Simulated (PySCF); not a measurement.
## Electronic structure of C₅H₈BFO in real space

```xyz
16

C    -2.5210    0.2348   -0.6544
O    -1.4497    0.8198    0.0491
C    -0.6343   -0.1198    0.6702
C     0.4141   -0.8834   -0.0924
C     1.1680    0.3314   -0.6061
B     2.6484    0.1725   -1.0548
F     3.0857    0.8746   -2.0807
C     0.8156    0.1649    0.8620
H    -3.1070    1.0551   -1.0630
H    -2.1598   -0.4030   -1.4690
H    -3.1499   -0.3660    0.0134
H    -1.1544   -0.6646    1.4635
H     0.6196   -1.9266   -0.1990
H     0.5619    1.0567   -1.1430
H     3.4258   -0.5462   -0.5439
H     1.4295    0.2089    1.7347
```

Geometry: GFN2-xTB.

Level of theory: PySCF, PBE0/pcSseg-1, SCF density, gas phase, non-relativistic.

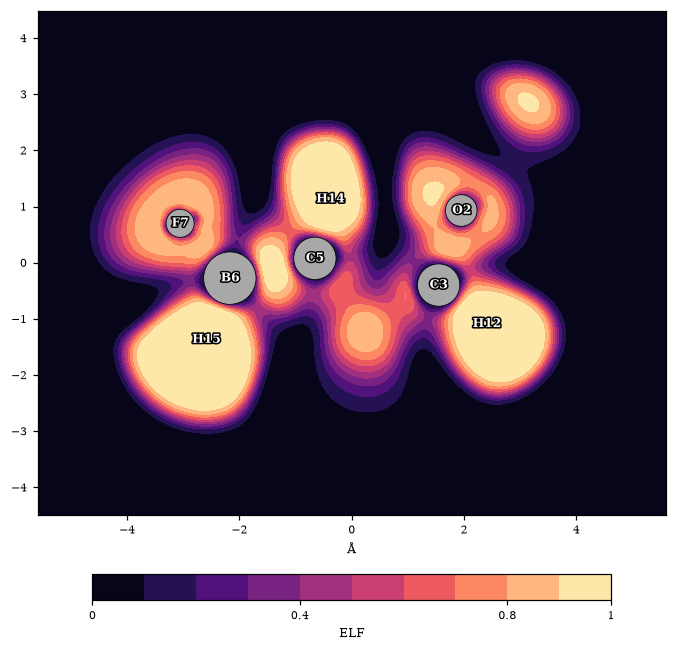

Figure 1. ELF on the plane of atoms C5, B6 and F7. Grey discs cover the atomic cores.

Q: Describe what can be read from this map.

A: Atoms in the plane: O, C, B, F and H.
B–F (1.32 Å): the ELF peaks at about 0.85 between the atoms: a polar covalent bond.
C–O (1.39 Å): the ELF peaks at about 0.90 between the atoms; a polar covalent bond.
C–B (1.55 Å): the ELF peaks at about 1 between the atoms: localised, covalent bonding.
C–H (1.09 Å): the ELF climbs to about 1 towards the hydrogen, as it does in any bond to H: a covalent bond by its length.
B–H (1.18 Å): the ELF climbs to about 1 towards the hydrogen (a covalent bond by its length).
The ELF also peaks beside F7, away from the bonds: lone-pair regions.

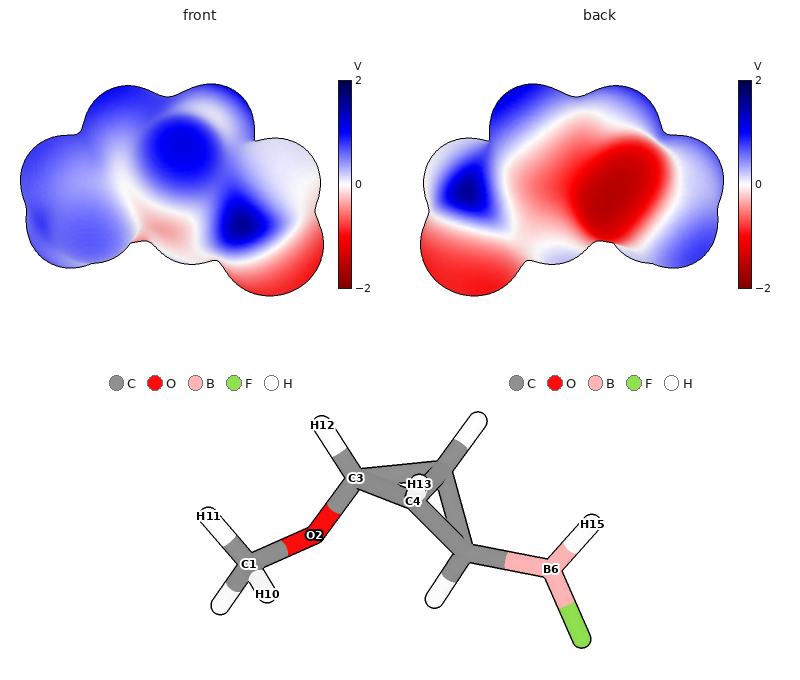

Figure 2. The molecular electrostatic potential painted on the density surface at 0.002 e/bohr³, seen from the front and from behind; red is negative and blue positive. The bare structure is drawn below in the same view.

Q: Where is the surface potential most negative and most positive?

A: The most negative region (about −1.6 V) lies over O2, the most positive (about +1.5 V) over B6. O2 is a likely acceptor of a hydrogen bond.

Q: How polar is the molecule by this calculation?

A: Its dipole moment is 2.55 D.

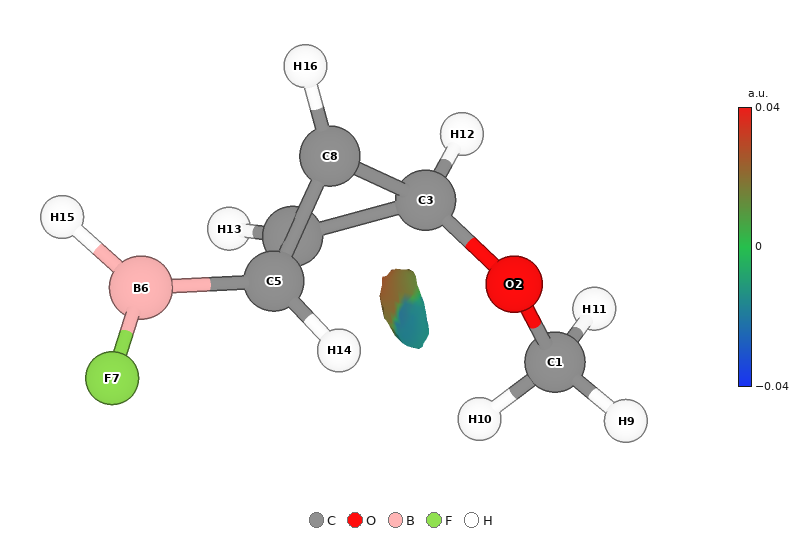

Figure 3. Non-covalent interaction (NCI) plot: the surface where the reduced density gradient is 0.5, for densities under 0.05 a.u., coloured by sign(λ₂)ρ; seen at an oblique angle.

Q: Which non-covalent interactions does the plot reveal?

A: Between H14 and C5 on one side and O2 and C3 on the other: a weak contact, attractive (blue-green) on one side and crowded (olive to red) on the other.

Timing: the PBE0/pcSseg-1 NMR shielding run behind this (16 atoms in its input) took 1.8 min on one thread of Intel Xeon at 2.5 GHz, with a peak memory of 0.79 GiB. The host was shared, so the time is rough.
